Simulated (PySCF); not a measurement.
# NPb3 (quartet): changing the method, part 2 of 3

PySCF 2.14.0; each run moves one setting of the base script, with the edits that it forces. The steps go on from the part before.

## Step 3: Geometry optimisation

Run 1 changes step after the SCF: mp2 → optimize.

The input, input.py:

```python
from pyscf import gto, scf
from pyscf.geomopt.geometric_solver import optimize

mol = gto.M(
    atom='N 0 0 -1.2359; Pb 1.9515 0 0.0275; Pb -0.9758 1.6901 0.0275; Pb -0.9758 -1.6901 0.0275',
    basis='sbkjc',
    ecp={'N': 'sbkjc', 'Pb': 'sbkjc'},
    charge=0,
    spin=3,
    symmetry=True,
    verbose=4,
)
mf = scf.UHF(mol)
mf.kernel()
mol_eq = optimize(mf, maxsteps=30)
print('optimised geometry (angstrom)')
print(mol_eq.tostring('raw'))
print('orbital energies (hartree):', [e[max(0, n-3):n+3].round(4) for e, n in zip(mf.mo_energy, mol.nelec)])
```

Command:

```console
> OMP_NUM_THREADS=1 python input.py
```

Standard output:

```text
[lines on the frontier levels of each cycle are left out]
[... 47 set-up lines left out, the same as in an earlier log ...]
init E= -18.2541459689299

cycle= 1 E= -19.2068379723328  delta_E= -0.953  |g|= 0.805  |ddm|= 2.23
cycle= 2 E= -18.648037261852  delta_E= 0.559  |g|= 1.33  |ddm|= 1.79
cycle= 3 E= -19.7143408234225  delta_E= -1.07  |g|= 0.222  |ddm|= 1.06
cycle= 4 E= -19.7462923711423  delta_E= -0.032  |g|= 0.0727  |ddm|= 0.24
cycle= 5 E= -19.7532747646223  delta_E= -0.00698  |g|= 0.0183  |ddm|= 0.165
cycle= 6 E= -19.7553786629623  delta_E= -0.0021  |g|= 0.0165  |ddm|= 0.0957
cycle= 7 E= -19.7572371131355  delta_E= -0.00186  |g|= 0.014  |ddm|= 0.0906
cycle= 8 E= -19.7591300516935  delta_E= -0.00189  |g|= 0.014  |ddm|= 0.0943
cycle= 9 E= -19.7614067949919  delta_E= -0.00228  |g|= 0.0107  |ddm|= 0.133
cycle= 10 E= -19.7631783866441  delta_E= -0.00177  |g|= 0.00473  |ddm|= 0.194
cycle= 11 E= -19.7629780700721  delta_E= 0.0002  |g|= 0.00609  |ddm|= 0.0605
cycle= 12 E= -19.7633733520111  delta_E= -0.000395  |g|= 0.00236  |ddm|= 0.0937
cycle= 13 E= -19.7633749383361  delta_E= -1.59e-06  |g|= 0.00262  |ddm|= 0.0315
cycle= 14 E= -19.7634275890272  delta_E= -5.27e-05  |g|= 0.0014  |ddm|= 0.0247
cycle= 15 E= -19.7634382971708  delta_E= -1.07e-05  |g|= 0.000684  |ddm|= 0.0244
cycle= 16 E= -19.7634334208693  delta_E= 4.88e-06  |g|= 0.00106  |ddm|= 0.0233
cycle= 17 E= -19.7634438379783  delta_E= -1.04e-05  |g|= 0.00021  |ddm|= 0.0183
cycle= 18 E= -19.7634440346575  delta_E= -1.97e-07  |g|= 3e-05  |ddm|= 0.00208
cycle= 19 E= -19.7634440365026  delta_E= -1.85e-09  |g|= 2.49e-05  |ddm|= 0.000288
cycle= 20 E= -19.7634440407554  delta_E= -4.25e-09  |g|= 4.35e-06  |ddm|= 0.000293
cycle= 21 E= -19.7634440408695  delta_E= -1.14e-10  |g|= 1.58e-06  |ddm|= 6.24e-05
Extra cycle  E= -19.7634440408784  delta_E= -8.87e-12  |g|= 1.28e-06  |ddm|= 5.68e-06
converged SCF energy = -19.7634440408784  <S^2> = 3.9668  2S+1 = 4.1069697
Create scanner for <class 'pyscf.grad.uhf.Gradients'>
Create scanner for <class 'pyscf.scf.uhf_symm.SymAdaptedUHF'>
input.py

Current date and time:

#|     Arguments passed to driver run_optimizer():      |#
logIni                    <dir>
maxiter                   30
----------------------------------------------------------
Custom engine selected.
Bonds will be generated from interatomic distances less than 1.20 times sum of covalent radii
12 internal coordinates being used (instead of 12 Cartesians)
Internal coordinate system (atoms numbered from 1):
Distance 1-2
Distance 1-3
Distance 1-4
Distance 2-3
Distance 2-4
Distance 3-4
Angle 2-1-3
Angle 2-1-4
Angle 3-1-4
Angle 1-2-3
Angle 1-2-4
Angle 3-2-4
Angle 1-3-2
Angle 1-3-4
Angle 2-3-4
Angle 1-4-2
Angle 1-4-3
Angle 2-4-3
Dihedral 3-1-2-4
Dihedral 4-1-2-3
Dihedral 2-1-3-4
Dihedral 4-1-3-2
Dihedral 2-1-4-3
Dihedral 3-1-4-2
Dihedral 1-2-3-4
Dihedral 4-2-3-1
Dihedral 1-2-4-3
Dihedral 3-2-4-1
Dihedral 1-3-4-2
Dihedral 2-3-4-1
Translation-X 1-4
Translation-Y 1-4
Translation-Z 1-4
Rotation-A 1-4
Rotation-B 1-4
Rotation-C 1-4
> ===== Optimization Info: ====
> Job type: Energy minimization
> Maximum number of optimization cycles: 30
> Initial / maximum trust radius (Angstrom): 0.100 / 0.300
> Convergence Criteria:
> Will converge when all 5 criteria are reached:
>  |Delta-E| < 1.00e-06
>  RMS-Grad  < 3.00e-04
>  Max-Grad  < 4.50e-04
>  RMS-Disp  < 1.20e-03
>  Max-Disp  < 1.80e-03
> === End Optimization Info ===

Geometry optimization cycle 1
Cartesian coordinates (Angstrom)
 Atom        New coordinates             dX        dY        dZ
   N   0.000000   0.000000  -1.235900    0.000000  0.000000  0.000000
  Pb   1.951500   0.000000   0.027500    0.000000  0.000000  0.000000
  Pb  -0.975800   1.690100   0.027500    0.000000  0.000000  0.000000
  Pb  -0.975800  -1.690100   0.027500    0.000000  0.000000  0.000000

WARN: Unable to to identify input symmetry using original axes.
Different symmetry axes will be used.

WARN: Mole.unit (angstrom) is changed to Bohr

WARN: Unable to to identify input symmetry using original axes.
Different symmetry axes will be used.

New geometry
   1 N     -0.000000000000  -0.000000000000  -1.235900000000 AA   -0.000000000000  -0.000000000000  -2.335512517350 Bohr
   2 Pb     1.951500000000  -0.000000000000   0.027500000000 AA    3.687800532089  -0.000000000001   0.051967468426 Bohr
   3 Pb    -0.975800000000   1.690100000000   0.027500000000 AA   -1.843994752350   3.193826123128   0.051967468426 Bohr
   4 Pb    -0.975800000000  -1.690100000000   0.027500000000 AA   -1.843994752351  -3.193826123127   0.051967468426 Bohr

******** <class 'pyscf.scf.hf.SymAdaptedUHF_Scanner'> ********
method = SymAdaptedUHF_Scanner
initial guess = minao
damping factor = 0
level_shift factor = 0
DIIS = <class 'pyscf.scf.diis.CDIIS'>
diis_start_cycle = 1
diis_space = 8
diis_damp = 0
SCF conv_tol = 1e-09
SCF conv_tol_grad = None
SCF max_cycles = 50
direct_scf = True
direct_scf_tol = 1e-13
number electrons alpha = 10  beta = 7
Freeze 0 electrons in irreps []
    17 free electrons in irreps A' A"
Set gradient conv threshold to 3.16228e-05
init E= -19.7634440408784
cycle= 1 E= -19.7634440408833  delta_E= -4.89e-12  |g|= 1.14e-06  |ddm|= 4.25e-06
Extra cycle  E= -19.7634440408861  delta_E= -2.76e-12  |g|= 1.13e-06  |ddm|= 3.28e-06
converged SCF energy = -19.7634440408861  <S^2> = 3.9668001  2S+1 = 4.1069697

******** <class 'pyscf.grad.rhf.Gradients_Scanner'> for <class 'pyscf.scf.hf.SymAdaptedUHF_Scanner'> ********
unit = Eh/Bohr

WARN: Unable to to identify input symmetry using original axes.
Different symmetry axes will be used.

--------------- SymAdaptedUHF_Scanner gradients ---------------
         x                y                z
0 N    -0.0000020694     0.0000000000    -0.0241759931
1 Pb     0.0276362522    -0.0000000000     0.0080598070
2 Pb    -0.0138170914     0.0239329039     0.0080580931
3 Pb    -0.0138170914    -0.0239329039     0.0080580931
----------------------------------------------
cycle 1: E = -19.7634440409  dE = -19.7634  norm(grad) = 0.0554117
Step    0 : Gradient = 2.771e-02/2.879e-02 (rms/max) Energy = -19.7634440409
Hessian Eigenvalues: 3.33209e-02 5.00000e-02 5.00000e-02 ... 8.16531e-02 8.21416e-02 8.21451e-02

Geometry optimization cycle 2
Cartesian coordinates (Angstrom)
 Atom        New coordinates             dX        dY        dZ
   N   0.000003   0.000000  -1.195108    0.000003  0.000000  0.040792
  Pb   1.843960   0.000000   0.013902   -0.107540  0.000000 -0.013598
  Pb  -0.922031   1.596963   0.013903    0.053769 -0.093137 -0.013597
  Pb  -0.922031  -1.596963   0.013903    0.053769  0.093137 -0.013597

WARN: Unable to to identify input symmetry using original axes.
Different symmetry axes will be used.

WARN: Unable to to identify input symmetry using original axes.
Different symmetry axes will be used.

New geometry
   1 N      0.000002507653   0.000000000000  -1.195108322994 AA    0.000004738777   0.000000000000  -2.258427419647 Bohr
   2 Pb     1.843959937816  -0.000000000004   0.013901794130 AA    3.484579267142  -0.000000000008   0.026270583545 Bohr
   3 Pb    -0.922031222731   1.596962521854   0.013903264432 AA   -1.742386489259   3.017821797499   0.026273362014 Bohr
   4 Pb    -0.922031222738  -1.596962521850   0.013903264432 AA   -1.742386489273  -3.017821797491   0.026273362014 Bohr

******** <class 'pyscf.scf.hf.SymAdaptedUHF_Scanner'> ********
method = SymAdaptedUHF_Scanner
initial guess = minao
damping factor = 0
level_shift factor = 0
DIIS = <class 'pyscf.scf.diis.CDIIS'>
diis_start_cycle = 1
diis_space = 8
diis_damp = 0
SCF conv_tol = 1e-09
SCF conv_tol_grad = None
SCF max_cycles = 50
direct_scf = True
direct_scf_tol = 1e-13
number electrons alpha = 10  beta = 7
Freeze 0 electrons in irreps []
    17 free electrons in irreps A' A"
Set gradient conv threshold to 3.16228e-05
init E= -19.8421593789347
cycle= 1 E= -19.7707187523235  delta_E= 0.0714  |g|= 0.0214  |ddm|= 0.309
cycle= 2 E= -19.7715934243395  delta_E= -0.000875  |g|= 0.0149  |ddm|= 0.0966
cycle= 3 E= -19.7718291837728  delta_E= -0.000236  |g|= 0.0085  |ddm|= 0.0257
cycle= 4 E= -19.7720230719717  delta_E= -0.000194  |g|= 0.00629  |ddm|= 0.0246
cycle= 5 E= -19.7722755840874  delta_E= -0.000253  |g|= 0.00333  |ddm|= 0.0491
cycle= 6 E= -19.7723741460232  delta_E= -9.86e-05  |g|= 0.0015  |ddm|= 0.0392
cycle= 7 E= -19.7723938311268  delta_E= -1.97e-05  |g|= 0.00068  |ddm|= 0.0172
cycle= 8 E= -19.7723979396732  delta_E= -4.11e-06  |g|= 0.000172  |ddm|= 0.00825
cycle= 9 E= -19.7723981072808  delta_E= -1.68e-07  |g|= 6.62e-05  |ddm|= 0.00179
cycle= 10 E= -19.7723981251646  delta_E= -1.79e-08  |g|= 3.24e-05  |ddm|= 0.000395
cycle= 11 E= -19.772398132859  delta_E= -7.69e-09  |g|= 1.89e-05  |ddm|= 0.000214
cycle= 12 E= -19.7723981362204  delta_E= -3.36e-09  |g|= 9.74e-06  |ddm|= 0.000186
cycle= 13 E= -19.7723981371664  delta_E= -9.46e-10  |g|= 4.05e-06  |ddm|= 0.000106
Extra cycle  E= -19.772398137222  delta_E= -5.56e-11  |g|= 2.96e-06  |ddm|= 1.17e-05
converged SCF energy = -19.772398137222  <S^2> = 3.8648734  2S+1 = 4.0570301

******** <class 'pyscf.grad.rhf.Gradients_Scanner'> for <class 'pyscf.scf.hf.SymAdaptedUHF_Scanner'> ********
unit = Eh/Bohr

WARN: Unable to to identify input symmetry using original axes.
Different symmetry axes will be used.

--------------- SymAdaptedUHF_Scanner gradients ---------------
         x                y                z
0 N     0.0000046154    -0.0000000000     0.0060316269
1 Pb    -0.0052977482     0.0000000000    -0.0020126332
2 Pb     0.0026465664    -0.0045818220    -0.0020094968
3 Pb     0.0026465664     0.0045818220    -0.0020094968
----------------------------------------------
cycle 2: E = -19.7723981372  dE = -0.0089541  norm(grad) = 0.0115138
Step    1 : Displace = 9.607e-02/1.084e-01 (rms/max) Trust = 1.000e-01 (=) Grad = 5.757e-03/6.032e-03 (rms/max) E (change) = -19.7723981372 (-8.954e-03) Quality = 0.927
Hessian Eigenvalues: 3.79664e-02 5.00000e-02 5.00000e-02 ... 8.21416e-02 8.21451e-02 8.59438e-02

Geometry optimization cycle 3
Cartesian coordinates (Angstrom)
 Atom        New coordinates             dX        dY        dZ
   N  -0.000005   0.000000  -1.204293   -0.000007  0.000000 -0.009184
  Pb   1.860858   0.000000   0.016967    0.016898  0.000000  0.003065
  Pb  -0.930476   1.611580   0.016963   -0.008445  0.014618  0.003060
  Pb  -0.930476  -1.611580   0.016963   -0.008445 -0.014618  0.003060

WARN: Unable to to identify input symmetry using original axes.
Different symmetry axes will be used.

WARN: Unable to to identify input symmetry using original axes.
Different symmetry axes will be used.

New geometry
   1 N     -0.000004979945   0.000000000000  -1.204292770994 AA   -0.000009410733   0.000000000000  -2.275783510972 Bohr
   2 Pb     1.860857747065  -0.000000000004   0.016966555030 AA    3.516511498728  -0.000000000007   0.032062142284 Bohr
   3 Pb    -0.930476383556   1.611580387927   0.016963107982 AA   -1.758345530297   3.045445560903   0.032055628307 Bohr
   4 Pb    -0.930476383563  -1.611580387924   0.016963107982 AA   -1.758345530309  -3.045445560897   0.032055628307 Bohr

******** <class 'pyscf.scf.hf.SymAdaptedUHF_Scanner'> ********
method = SymAdaptedUHF_Scanner
initial guess = minao
damping factor = 0
level_shift factor = 0
DIIS = <class 'pyscf.scf.diis.CDIIS'>
diis_start_cycle = 1
diis_space = 8
diis_damp = 0
SCF conv_tol = 1e-09
SCF conv_tol_grad = None
SCF max_cycles = 50
direct_scf = True
direct_scf_tol = 1e-13
number electrons alpha = 10  beta = 7
Freeze 0 electrons in irreps []
    17 free electrons in irreps A' A"
Set gradient conv threshold to 3.16228e-05
init E= -19.7607077532747
cycle= 1 E= -19.7725794710018  delta_E= -0.0119  |g|= 0.00374  |ddm|= 0.0608
cycle= 2 E= -19.7726038859829  delta_E= -2.44e-05  |g|= 0.00304  |ddm|= 0.0167
cycle= 3 E= -19.7726115115884  delta_E= -7.63e-06  |g|= 0.00135  |ddm|= 0.00419
cycle= 4 E= -19.7726174072164  delta_E= -5.9e-06  |g|= 0.00103  |ddm|= 0.00419
cycle= 5 E= -19.7726248398973  delta_E= -7.43e-06  |g|= 0.000623  |ddm|= 0.00756
cycle= 6 E= -19.7726288637379  delta_E= -4.02e-06  |g|= 0.000298  |ddm|= 0.00747
[...]
cycle= 4 E= -19.7726537649248  delta_E= -3.51e-08  |g|= 4.34e-05  |ddm|= 0.000453
cycle= 5 E= -19.7726537764552  delta_E= -1.15e-08  |g|= 2.67e-05  |ddm|= 0.000287
cycle= 6 E= -19.7726537821472  delta_E= -5.69e-09  |g|= 1.62e-05  |ddm|= 0.000223
cycle= 7 E= -19.7726537843348  delta_E= -2.19e-09  |g|= 9.96e-06  |ddm|= 0.000143
cycle= 8 E= -19.772653785273  delta_E= -9.38e-10  |g|= 3.12e-06  |ddm|= 0.000121
Extra cycle  E= -19.7726537853032  delta_E= -3.02e-11  |g|= 2.51e-06  |ddm|= 1.06e-05
converged SCF energy = -19.7726537853032  <S^2> = 3.8762394  2S+1 = 4.0626294

******** <class 'pyscf.grad.rhf.Gradients_Scanner'> for <class 'pyscf.scf.hf.SymAdaptedUHF_Scanner'> ********
unit = Eh/Bohr

WARN: Unable to to identify input symmetry using original axes.
Different symmetry axes will be used.

--------------- SymAdaptedUHF_Scanner gradients ---------------
         x                y                z
0 N     0.0000006428     0.0000000000     0.0004194982
1 Pb     0.0000020770     0.0000000000    -0.0001401064
2 Pb    -0.0000013599     0.0000020435    -0.0001396959
3 Pb    -0.0000013599    -0.0000020435    -0.0001396959
----------------------------------------------
cycle 5: E = -19.7726537853  dE = -2.07303e-06  norm(grad) = 0.000484412
Step    4 : Displace = 1.212e-03/1.415e-03 (rms/max) Trust = 2.000e-01 (+) Grad = 2.422e-04/4.195e-04 (rms/max) E (change) = -19.7726537853 (-2.073e-06) Quality = 1.575
Hessian Eigenvalues: 1.72171e-02 5.00000e-02 5.00000e-02 ... 8.21416e-02 8.21446e-02 9.11887e-02

Geometry optimization cycle 6
Cartesian coordinates (Angstrom)
 Atom        New coordinates             dX        dY        dZ
   N  -0.000019  -0.000000  -1.208615   -0.000006 -0.000000 -0.002994
  Pb   1.854220   0.000000   0.018412   -0.001304 -0.000000  0.001000
  Pb  -0.927151   1.605818   0.018401    0.000655 -0.001132  0.000997
  Pb  -0.927151  -1.605818   0.018401    0.000655  0.001132  0.000997

WARN: Unable to to identify input symmetry using original axes.
Different symmetry axes will be used.

WARN: Unable to to identify input symmetry using original axes.
Different symmetry axes will be used.

New geometry
   1 N     -0.000018801984   0.000000000000  -1.208615147384 AA   -0.000035530600   0.000000000000  -2.283951618557 Bohr
   2 Pb     1.854219933269   0.000000000047   0.018412399311 AA    3.503967848588   0.000000000088   0.034794391993 Bohr
   3 Pb    -0.927150565683   1.605818294437   0.018401374037 AA   -1.752060645376   3.034556782302   0.034773557245 Bohr
   4 Pb    -0.927150565602  -1.605818294483   0.018401374037 AA   -1.752060645224  -3.034556782390   0.034773557245 Bohr

******** <class 'pyscf.scf.hf.SymAdaptedUHF_Scanner'> ********
method = SymAdaptedUHF_Scanner
initial guess = minao
damping factor = 0
level_shift factor = 0
DIIS = <class 'pyscf.scf.diis.CDIIS'>
diis_start_cycle = 1
diis_space = 8
diis_damp = 0
SCF conv_tol = 1e-09
SCF conv_tol_grad = None
SCF max_cycles = 50
direct_scf = True
direct_scf_tol = 1e-13
number electrons alpha = 10  beta = 7
Freeze 0 electrons in irreps []
    17 free electrons in irreps A' A"
Set gradient conv threshold to 3.16228e-05
init E= -19.7728052116899
cycle= 1 E= -19.77265436838  delta_E= 0.000151  |g|= 0.00079  |ddm|= 0.00456
cycle= 2 E= -19.7726549156127  delta_E= -5.47e-07  |g|= 0.000685  |ddm|= 0.00199
cycle= 3 E= -19.7726552653645  delta_E= -3.5e-07  |g|= 0.000215  |ddm|= 0.000814
cycle= 4 E= -19.7726554242164  delta_E= -1.59e-07  |g|= 0.000101  |ddm|= 0.000939
cycle= 5 E= -19.7726554840104  delta_E= -5.98e-08  |g|= 7.17e-05  |ddm|= 0.000582
cycle= 6 E= -19.7726555304941  delta_E= -4.65e-08  |g|= 4.05e-05  |ddm|= 0.000688
cycle= 7 E= -19.7726555453115  delta_E= -1.48e-08  |g|= 2.12e-05  |ddm|= 0.000423
cycle= 8 E= -19.772655549109  delta_E= -3.8e-09  |g|= 5.76e-06  |ddm|= 0.000261
cycle= 9 E= -19.7726555493112  delta_E= -2.02e-10  |g|= 2.62e-06  |ddm|= 5.52e-05
Extra cycle  E= -19.7726555493337  delta_E= -2.25e-11  |g|= 2e-06  |ddm|= 8.08e-06
converged SCF energy = -19.7726555493337  <S^2> = 3.8774686  2S+1 = 4.0632345

******** <class 'pyscf.grad.rhf.Gradients_Scanner'> for <class 'pyscf.scf.hf.SymAdaptedUHF_Scanner'> ********
unit = Eh/Bohr

WARN: Unable to to identify input symmetry using original axes.
Different symmetry axes will be used.

--------------- SymAdaptedUHF_Scanner gradients ---------------
         x                y                z
0 N    -0.0000001746    -0.0000000000     0.0001175961
1 Pb    -0.0000741648    -0.0000000000    -0.0000391101
2 Pb     0.0000371697    -0.0000649141    -0.0000392430
3 Pb     0.0000371697     0.0000649141    -0.0000392430
----------------------------------------------
cycle 6: E = -19.7726555493  dE = -1.76403e-06  norm(grad) = 0.000187429
Step    5 : Displace = 2.066e-03/2.994e-03 (rms/max) Trust = 2.828e-01 (+) Grad = 9.371e-05/1.176e-04 (rms/max) E (change) = -19.7726555493 (-1.764e-06) Quality = 1.109
Hessian Eigenvalues: 1.69700e-02 5.00000e-02 5.00000e-02 ... 8.21394e-02 8.21416e-02 8.27985e-02

Geometry optimization cycle 7
Cartesian coordinates (Angstrom)
 Atom        New coordinates             dX        dY        dZ
   N  -0.000019  -0.000000  -1.209060   -0.000001 -0.000000 -0.000445
  Pb   1.854227   0.000000   0.018561    0.000007 -0.000000  0.000148
  Pb  -0.927154   1.605827   0.018550   -0.000003  0.000008  0.000148
  Pb  -0.927154  -1.605827   0.018550   -0.000003 -0.000008  0.000148

WARN: Unable to to identify input symmetry using original axes.
Different symmetry axes will be used.

WARN: Unable to to identify input symmetry using original axes.
Different symmetry axes will be used.

New geometry
   1 N     -0.000019353129  -0.000000000000  -1.209059946387 AA   -0.000036572114  -0.000000000000  -2.284792166853 Bohr
   2 Pb     1.854226732495   0.000000000053   0.018560581271 AA    3.503980697263   0.000000000100   0.035074415315 Bohr
   3 Pb    -0.927153689729   1.605826629998   0.018549682558 AA   -1.752066548967   3.034572534229   0.035053819732 Bohr
   4 Pb    -0.927153689637  -1.605826630051   0.018549682558 AA   -1.752066548794  -3.034572534329   0.035053819732 Bohr

******** <class 'pyscf.scf.hf.SymAdaptedUHF_Scanner'> ********
method = SymAdaptedUHF_Scanner
initial guess = minao
damping factor = 0
level_shift factor = 0
DIIS = <class 'pyscf.scf.diis.CDIIS'>
diis_start_cycle = 1
diis_space = 8
diis_damp = 0
SCF conv_tol = 1e-09
SCF conv_tol_grad = None
SCF max_cycles = 50
direct_scf = True
direct_scf_tol = 1e-13
number electrons alpha = 10  beta = 7
Freeze 0 electrons in irreps []
    17 free electrons in irreps A' A"
Set gradient conv threshold to 3.16228e-05
init E= -19.7725589155296
cycle= 1 E= -19.7726556025462  delta_E= -9.67e-05  |g|= 9.57e-05  |ddm|= 0.000936
cycle= 2 E= -19.7726556142243  delta_E= -1.17e-08  |g|= 6.35e-05  |ddm|= 0.000237
cycle= 3 E= -19.7726556186656  delta_E= -4.44e-09  |g|= 3.83e-05  |ddm|= 0.0001
cycle= 4 E= -19.7726556226768  delta_E= -4.01e-09  |g|= 1.96e-05  |ddm|= 0.000132
cycle= 5 E= -19.7726556252121  delta_E= -2.54e-09  |g|= 1.41e-05  |ddm|= 0.000123
cycle= 6 E= -19.7726556272026  delta_E= -1.99e-09  |g|= 6.22e-06  |ddm|= 0.000167
cycle= 7 E= -19.7726556275517  delta_E= -3.49e-10  |g|= 2.83e-06  |ddm|= 7.19e-05
Extra cycle  E= -19.7726556275742  delta_E= -2.26e-11  |g|= 2.08e-06  |ddm|= 7.53e-06
converged SCF energy = -19.7726556275742  <S^2> = 3.8777528  2S+1 = 4.0633744

******** <class 'pyscf.grad.rhf.Gradients_Scanner'> for <class 'pyscf.scf.hf.SymAdaptedUHF_Scanner'> ********
unit = Eh/Bohr

WARN: Unable to to identify input symmetry using original axes.
Different symmetry axes will be used.

--------------- SymAdaptedUHF_Scanner gradients ---------------
         x                y                z
0 N    -0.0000000368    -0.0000000000     0.0000175988
1 Pb    -0.0000183363    -0.0000000000    -0.0000058481
2 Pb     0.0000091865    -0.0000162523    -0.0000058753
3 Pb     0.0000091865     0.0000162523    -0.0000058753
----------------------------------------------
cycle 7: E = -19.7726556276  dE = -7.82406e-08  norm(grad) = 3.80294e-05
Step    6 : Displace = 2.569e-04/4.448e-04 (rms/max) Trust = 3.000e-01 (+) Grad = 1.901e-05/1.957e-05 (rms/max) E (change) = -19.7726556276 (-7.824e-08) Quality = 1.157
Hessian Eigenvalues: 1.69700e-02 5.00000e-02 5.00000e-02 ... 8.21394e-02 8.21416e-02 8.27985e-02
Converged! =D

    #| If this code has benefited your research, please support us by citing: |#
    #| Wang, L.-P.; Song, C.C. (2016) "Geometry optimization made simple with |#
    #| translation and rotation coordinates", J. Chem, Phys. 144, 214108.     |#
    #|                                     |#
optimised geometry (angstrom)
N          -0.00001935       -0.00000000       -1.20905995
Pb          1.85422673        0.00000000        0.01856058
Pb         -0.92715369        1.60582663        0.01854968
Pb         -0.92715369       -1.60582663        0.01854968
orbital energies (hartree): [array([-0.236 , -0.236 , -0.2235, -0.0029, -0.0029,  0.0073]), array([-0.2981, -0.2981, -0.2488, -0.0023, -0.0023,  0.0207])]
```

Run time: 32 s. Hardware: 1 thread of Arm Neoverse N1, shared host.

Result: at the starting geometry E(SCF) = -19.763444 Eh (no change), ⟨S²⟩ = 3.967; the optimisation lowers the energy by 0.251 eV.

The steps of the relaxation:

```
step  energy from step 1 (hartree)
   1                      0.000000
   2                     -0.008954
   3                     -0.009186
   4                     -0.009208
   5                     -0.009210
   6                     -0.009212
   7                     -0.009212
```

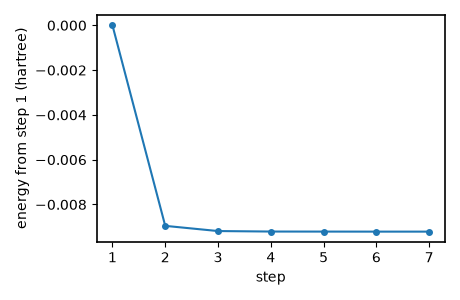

Energy along the relaxation.

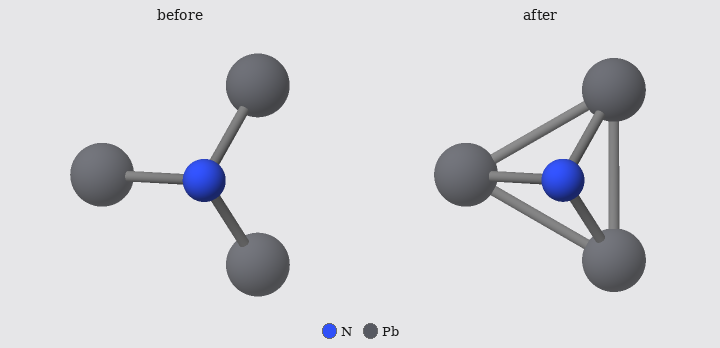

Before and after, at one scale.

Close pairs (by a distance rule), those that changed most:

```
   bond  before (Å)  after (Å)  change (Å)
Pb3–Pb4       3.380      3.212      -0.169
Pb2–Pb3       3.380      3.212      -0.169
Pb2–Pb4       3.380      3.212      -0.169
 N1–Pb3       2.325      2.224      -0.101
 N1–Pb4       2.325      2.224      -0.101
 N1–Pb2       2.325      2.224      -0.101
```

(Continued in part 3 of 3.)
